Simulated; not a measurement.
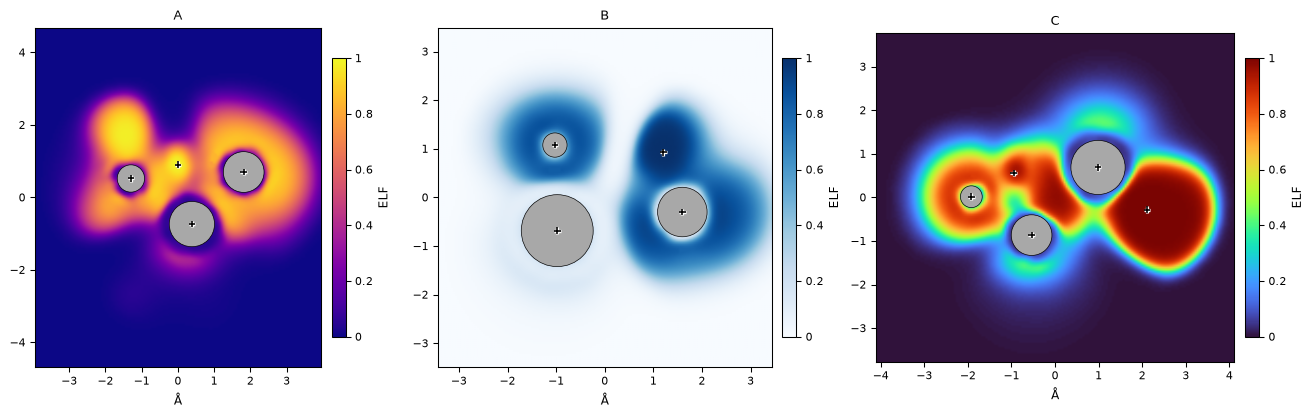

The electron localisation function of 3 systems, each on a plane through atoms (crosses mark nuclei in the plane; grey discs cover the cores).

Method: RKS PBE0-D4/def2-TZVPP.

System 1: C₂H₈SSi, the plane of atoms Si1, C2 and H4. A transition-state structure; geometry: PBE0-D4/def2-TZVP.

```yaml
atoms:
  - { symbol: Si, position_ang: [-0.7421, 0.4733, -0.0499] }
  - { symbol: C, position_ang: [1.3331, 0.5338, -0.3735] }
  - { symbol: S, position_ang: [-1.3378, 0.8046, -1.9591] }
  - { symbol: H, position_ang: [0.3571, 0.7313, -1.2951] }
  - { symbol: H, position_ang: [-0.8722, 1.5552, 0.9634] }
  - { symbol: C, position_ang: [-0.9172, -1.1813, 0.7729] }
  - { symbol: H, position_ang: [1.9201, 1.1209, -1.0886] }
  - { symbol: H, position_ang: [1.5063, 1.0105, 0.5954] }
  - { symbol: H, position_ang: [1.6836, -0.4960, -0.3825] }
  - { symbol: H, position_ang: [-0.3104, -1.2556, 1.6789] }
  - { symbol: H, position_ang: [-0.6533, -1.9859, 0.0846] }
  - { symbol: H, position_ang: [-1.9673, -1.3107, 1.0534] }
```

System 2: Cl₃FGaH, the plane of atoms Cl2, Ga1 and F6. The product side of a reaction path; geometry: PBE0-D4/def2-TZVP; a saddle point, not a minimum.

```xyz
6

Ga   -0.2007    0.6413   -0.3142
Cl   -0.1920   -1.7148    0.7889
Cl   -0.9894    0.2440   -2.2394
Cl   -1.2420    1.8137    1.1098
H     1.0796   -1.4890    0.7744
F     1.5445    0.5049   -0.1194
```

System 3: BCl₂H₃Si···HF, the plane of atoms B1, Si2 and H7. A transition-state structure; geometry: PBE0-D4/def2-TZVP.

```xyz
9

B    -0.6003   -0.8461    0.1279
Si    0.4247    1.0429   -0.2144
Cl   -1.2029   -1.4570   -1.4196
Cl   -1.7196   -0.6417    1.4829
H     0.8636   -0.7570    0.3635
F     0.6285   -1.8150    0.6179
H    -0.8059    1.7435   -0.6490
H     0.9834    1.6893    1.0007
H     1.4285    1.0411   -1.3098
```

### Match each panel to its system.

Panel A is system 1, C₂H₈SSi: the plane holds Si, C, S and H. Si–S (2.03 Å): the ELF peaks at about 0.85 between the atoms: a covalent bond. Panel B is system 2, Cl₃FGaH: the plane holds Ga, Cl, H and F. Ga–F (1.76 Å): the ELF peaks at about 0.85 in the valence shell of F, 0.6 Å from its nucleus, and is about 0.15 at the midpoint. Panel C is system 3, BCl₂H₃Si···HF: the plane holds B, Si, H and F. B1···H5 (1.49 Å): the ELF climbs to about 0.90 towards the hydrogen, whose own shell it is.

Run times: 3 timed runs behind this (PBE0-D4/def2-TZVPP; inputs of 6 to 12 atoms) needed 2.3 to 4.7 s of wall time each, on 4 to 8 threads of various Arm Neoverse and Intel Xeon processors. Launch command of the longest: `dft run in.yaml --threads 8 --pin off --events-out ev --progress --plain --max-ram 19148MiB`. The hosts were shared, and the program was a development build.
